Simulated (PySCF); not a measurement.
# MnI (septet): what the fields show

```xyz
2

Mn    0.0000    0.0000   -1.8222
I     0.0000    0.0000    0.7888
```

Core potentials replace the inner electrons of I.

All numbers below come from PBE0/def2-TZVP, non-relativistic Hamiltonian with scalar-relativistic core potentials where named, at a bond length of 2.611 Å (PySCF).

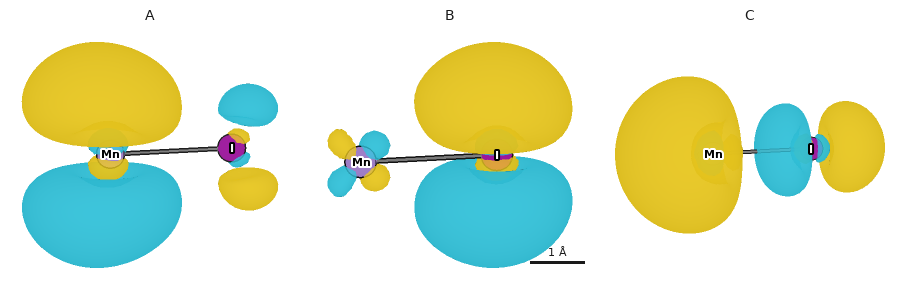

Figure 1. Three frontier α-spin orbitals, each drawn at the value that holds 80 % of its norm (yellow and cyan are the two phases), in no order; of a degenerate pair one member is drawn.

Q: Name the orbitals and rank them from lowest to highest energy.

A: Orbital B: π, occupied in this spin, −7.22 eV; almost wholly on I.
Orbital C: σ, occupied in this spin, −5.69 eV; mainly on Mn (80 %).
Orbital A: π, empty in this spin, −0.49 eV; mainly on Mn (90 %).

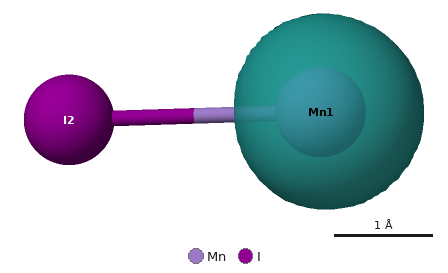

Figure 2. Isosurface of the spin density at +0.2 e/Å³ (teal), seen from one side.

Q: Where is the unpaired spin?

A: The unpaired spin (6 electrons) lies mostly on Mn1 (about 5.8) and I2 (about 0.2), in electrons by Hirshfeld's partition.

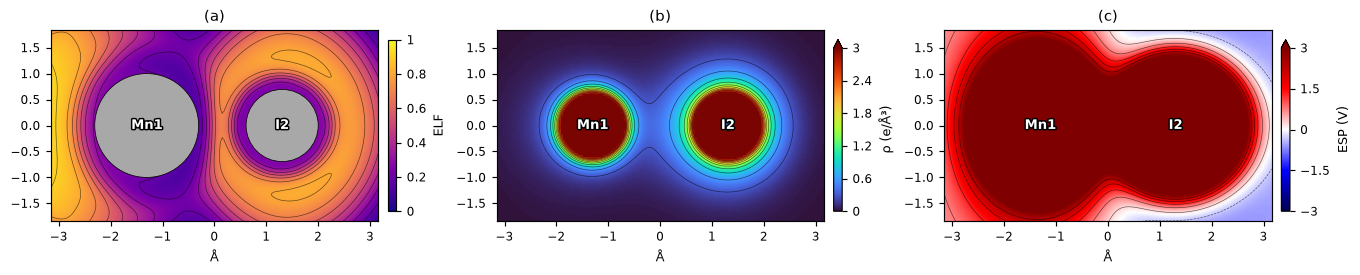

Figure 3. (a) ELF; (b) electron density; (c) electrostatic potential on a plane that holds the molecular axis. Grey discs cover the atomic cores in the ELF map.

Q: What does the map show?

A: The section cuts through Mn and I sites. Mn–I (2.61 Å): ρ is about 0.44 e/Å³ halfway, with its minimum of 0.38 e/Å³ about 1.1 Å from Mn; the ELF peaks at about 0.70 in the valence shell of I, 1.2 Å from its nucleus, and is about 0.55 at the midpoint. Outside the dense part of the molecule the potential is most negative (−0.6 V) near I2.
